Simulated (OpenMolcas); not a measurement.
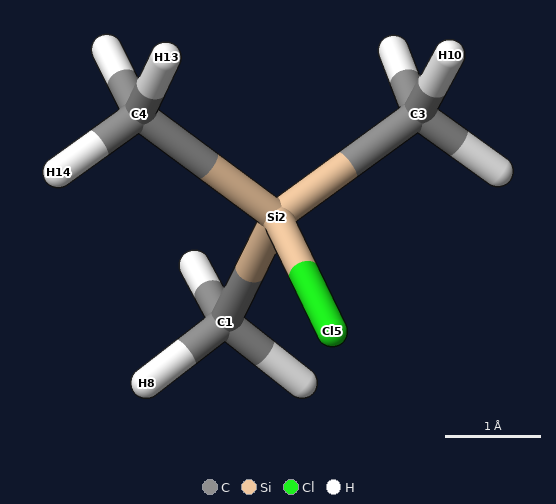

Figure 1. The input geometry (stick view, seen at a tilt; atoms are numbered from 1 in the order of the input).

# Single-point calculation, with input and output: C3H9ClSi (part 1 of 2)

System: C3H9ClSi, SMILES C[Si](C)(C)Cl.
Method: HF/ANO-S-MB, RHF (OpenMolcas 26.06).

The geometry comes from this level: GFN2-xTB.

## Input
```
&GATEWAY
 COORD
 14
 angstrom
 C       -1.708880       0.572690       0.221820
 Si       0.120760       0.339140      -0.255820
 C        1.228450       0.344040       1.294310
 C        0.356180      -1.267600      -1.251100
 Cl       0.676620       1.909920      -1.440900
 H       -1.860620       1.502450       0.763110
 H       -2.056510      -0.237050       0.855530
 H       -2.346530       0.599820      -0.657310
 H        1.124970       1.271420       1.850730
 H        2.277120       0.237840       1.031060
 H        0.973650      -0.471230       1.964250
 H        0.095770      -2.139930      -0.659690
 H        1.386550      -1.385610      -1.575280
 H       -0.267530      -1.275900      -2.140720
 BASIS=ANO-S-MB
 GROUP=NoSym

&SEWARD

&SCF
 PRORBITALS=0
```

Run as:
```bash
export MOLCAS_MEM=1860
pymolcas step1.inp > step1.log
```

## Log
```
--- Start Module: gateway ---

                                              &GATEWAY

                       available to each process: 1.9 GB of memory, 1 thread

++    Symmetry information:
      ---------------------

                    Character Table for C1

                             E
                    a        1  x, y, xy, Rz, z, xz, Ry, yz, Rx, I
--

++    Basis set information:
      ----------------------

      Basis set label: C.ANO-S...2S1P.

      Electronic valence basis set:
      ------------------
      Associated Effective Charge   6.000000 au
      Associated Actual Charge      6.000000 au
      Nuclear Model: Point charge

      Shell  nPrim  nBasis  Cartesian Spherical Contaminant
         s      10       2        X
         p       6       1        X

      Basis set label: SI.ANO-S...3S2P.

      Electronic valence basis set:
      ------------------
      Associated Effective Charge  14.000000 au
      Associated Actual Charge     14.000000 au
      Nuclear Model: Point charge

      Shell  nPrim  nBasis  Cartesian Spherical Contaminant
         s      13       3        X
         p      10       2        X

      Basis set label: C.ANO-S...2S1P.

      Electronic valence basis set:
      ------------------
      Associated Effective Charge   6.000000 au
      Associated Actual Charge      6.000000 au
      Nuclear Model: Point charge

      Shell  nPrim  nBasis  Cartesian Spherical Contaminant
         s      10       2        X
         p       6       1        X

      Basis set label: CL.ANO-S...3S2P.

      Electronic valence basis set:
      ------------------
      Associated Effective Charge  17.000000 au
      Associated Actual Charge     17.000000 au
      Nuclear Model: Point charge

      Shell  nPrim  nBasis  Cartesian Spherical Contaminant
         s      13       3        X
         p      10       2        X

      Basis set label: H.ANO-S...1S.

      Electronic valence basis set:
      ------------------
      Associated Effective Charge   1.000000 au
      Associated Actual Charge      1.000000 au
      Nuclear Model: Point charge

      Shell  nPrim  nBasis  Cartesian Spherical Contaminant
         s       7       1        X
--

++    Molecular structure info:
      -------------------------

                    ************************************************
                    **** Cartesian Coordinates / bohr, angstrom ****
                    ************************************************

     Center  Label                x              y              z                     x              y              z
        1      C1              -3.229315       1.082227       0.419179             -1.708880       0.572690       0.221820
        2      SI2              0.228203       0.640882      -0.483430              0.120760       0.339140      -0.255820
        3      C3               2.321434       0.650141       2.445891              1.228450       0.344040       1.294310
        4      C4               0.673083      -2.395417      -2.364236              0.356180      -1.267600      -1.251100
        5      CL5              1.278626       3.609226      -2.722906              0.676620       1.909920      -1.440900
        6      H6              -3.516062       2.839219       1.442069             -1.860620       1.502450       0.763110
        7      H7              -3.886241      -0.447960       1.616717             -2.056510      -0.237050       0.855530
        8      H8              -4.434299       1.133496      -1.242136             -2.346530       0.599820      -0.657310
        9      H9               2.125885       2.402636       3.497373              1.124970       1.271420       1.850730
       10      H10              4.303133       0.449452       1.948421              2.277120       0.237840       1.031060
       11      H11              1.839932      -0.890496       3.711895              0.973650      -0.471230       1.964250
       12      H12              0.180979      -4.043882      -1.246633              0.095770      -2.139930      -0.659690
       13      H13              2.620200      -2.618423      -2.976848              1.386550      -1.385610      -1.575280
       14      H14             -0.505558      -2.411102      -4.045375             -0.267530      -1.275900      -2.140720

                    ***************************************
                    *    InterNuclear Distances / bohr    *
                    ***************************************

               1 C1            2 SI2           3 C3            4 C4            5 CL5           6 H6
    1 C1       0.000000
    2 SI2      3.600545        0.000000
    3 C3       5.924954        3.600364        0.000000
    4 C4       5.922003        3.599230        5.927041        0.000000
    5 CL5      6.048137        3.863898        6.046495        6.045747        0.000000
    6 H6       2.053180        4.749711        6.314751        7.709624        6.397575        0.000000
    7 H7       2.051127        4.746034        6.358347        6.358303        7.872035        3.312564
    8 H8       2.052945        4.749445        7.712011        6.308540        6.399956        3.310228
    9 H9       6.316401        4.748870        2.053068        7.713002        6.392619        6.020502
   10 H10      7.712118        4.749273        2.053018        6.314235        6.399461        8.191898
   11 H11      6.358528        4.748003        2.051383        6.367550        7.872053        6.910105
   12 H12      6.378247        4.746759        6.344300        2.051497        7.871103        8.262827
   13 H13      7.710035        4.749932        6.338681        2.053361        6.375572        9.325578
   14 H14      6.289232        4.747679        7.713600        2.053209        6.416898        8.169519

               7 H7            8 H8            9 H9           10 H10          11 H11          12 H12
    7 H7       0.000000
    8 H8       3.312765        0.000000
    9 H9       6.914363        8.192050        0.000000
   10 H10      8.245072        9.326859        3.309771        0.000000
   11 H11      6.113482        8.246510        3.312477        3.312501        0.000000
   12 H12      6.137728        6.935852        8.236859        6.884082        6.105978        0.000000
   13 H13      8.255030        8.176312        8.207979        6.041722        6.952253        3.312910
   14 H14      6.880569        5.988098        9.326821        8.199504        8.245532        3.312138

              13 H13          14 H14
   13 H13      0.000000
   14 H14      3.309848        0.000000

                    *******************************************
                    *    InterNuclear Distances / angstrom    *
                    *******************************************

               1 C1            2 SI2           3 C3            4 C4            5 CL5           6 H6
    1 C1       0.000000
    2 SI2      1.905326        0.000000
    3 C3       3.135351        1.905231        0.000000
    4 C4       3.133789        1.904631        3.136455        0.000000
    5 CL5      3.200536        2.044687        3.199667        3.199272        0.000000
    6 H6       1.086496        2.513439        3.341622        4.079757        3.385451        0.000000
    7 H7       1.085410        2.511493        3.364693        3.364669        4.165702        1.752933
    8 H8       1.086372        2.513298        4.081020        3.338336        3.386711        1.751697
    9 H9       3.342496        2.512994        1.086437        4.081545        3.382828        3.185913
   10 H10      4.081077        2.513207        1.086410        3.341349        3.386449        4.334966
   11 H11      3.364788        2.512535        1.085545        3.369562        4.165711        3.656670
   12 H12      3.375223        2.511876        3.357259        1.085605        4.165208        4.372500
   13 H13      4.079975        2.513556        3.354286        1.086592        3.373807        4.934883
   14 H14      3.328118        2.512364        4.081861        1.086511        3.395676        4.323123

               7 H7            8 H8            9 H9           10 H10          11 H11          12 H12
    7 H7       0.000000
    8 H8       1.753040        0.000000
    9 H9       3.658923        4.335046        0.000000
   10 H10      4.363104        4.935561        1.751455        0.000000
   11 H11      3.235115        4.363865        1.752887        1.752900        0.000000
   12 H12      3.247946        3.670295        4.358758        3.642899        3.231144        0.000000
   13 H13      4.368374        4.326718        4.343475        3.197141        3.678974        1.753116
   14 H14      3.641040        3.168765        4.935541        4.338991        4.363347        1.752708

              13 H13          14 H14
   13 H13      0.000000
   14 H14      1.751496        0.000000

                    **************************************
                    *    Valence Bond Angles / degree    *
                    **************************************
                          Atom centers                 Phi
                      6 H6       1 C1       7 H7       107.63
                      6 H6       1 C1       8 H8       107.45
                      7 H7       1 C1       8 H8       107.64
                      9 H9       3 C3      10 H10      107.43
                      9 H9       3 C3      11 H11      107.62
                     10 H10      3 C3      11 H11      107.62
                     12 H12      4 C4      13 H13      107.62
                     12 H12      4 C4      14 H14      107.59
                     13 H13      4 C4      14 H14      107.41
--

            Nuclear Potential Energy            298.08316951 au

--- Stop Module: gateway /rc=_RC_ALL_IS_WELL_ ---

--- Start Module: seward ---

                                              &SEWARD

                       available to each process: 1.9 GB of memory, 1 thread

               SEWARD will generate:
                  Multipole Moment integrals up to order  2
                  Kinetic Energy integrals
                  Nuclear Attraction integrals (point charge)
                  One-Electron Hamiltonian integrals
                  Velocity integrals
                  Orbital angular momentum around (  0.4351   1.2273  -0.9258 )
                  Velocity quadrupole around (  0.4351   1.2273  -0.9258 )
                  Two-Electron Repulsion integrals

                   Integrals are discarded if absolute value <: 1.00E-14
                   Integral cutoff threshold is set to       <: 1.00E-16

            Nuclear Potential Energy            298.08316951 au

      Basis set specifications :
      Symmetry species         a
      Basis functions           42

--- Stop Module: seward /rc=_RC_ALL_IS_WELL_ ---
--- Module seward spent 1 second ---

--- Start Module: scf ---

                                                &SCF

                       available to each process: 1.9 GB of memory, 1 thread
```

The OpenMolcas run behind this (14 atoms in its input) took 3.3 s of wall time on one thread of Arm Neoverse V1. The host was shared with other jobs.
